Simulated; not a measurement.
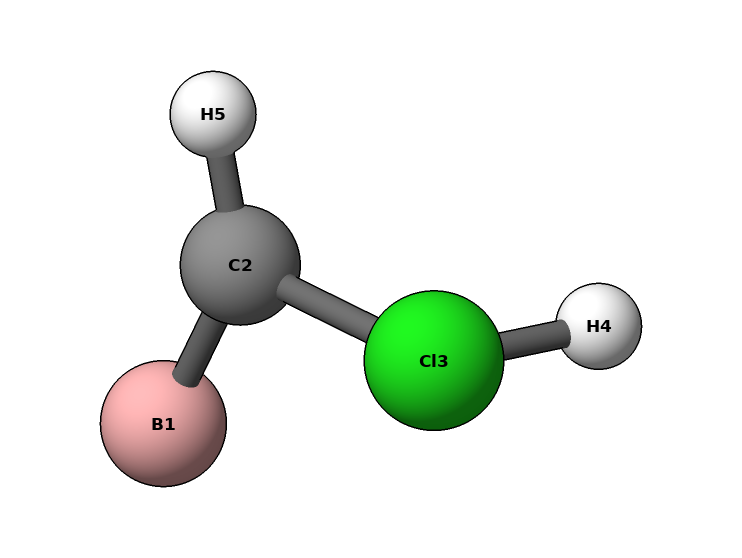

The questions are on Mulliken charges. The computed structure is the end point of a PBE0-D4/def2-TZVP optimisation. No frequency run is at hand to confirm it as a minimum. Properties computed with RKS PBE0-D4/def2-TZVP.

> Which atom carries the highest charge (most positive or least negative)?

H4 (0.24 e).

> And the lowest?

B1 (−0.34 e).

Give the Mulliken charges atom by atom.

```csv
atom,value (e)
B1,−0.34
C2,−0.22
Cl3,0.16
H4,0.24
H5,0.17
```

Mulliken values depend strongly on the basis set and can even reverse the polarity of a bond.

Timing: the PBE0-D4/def2-TZVP run behind this (5 atoms in its input) took 13 s (wall time) on 2 threads of Arm Neoverse V2. The host was shared, and the program was a development build.
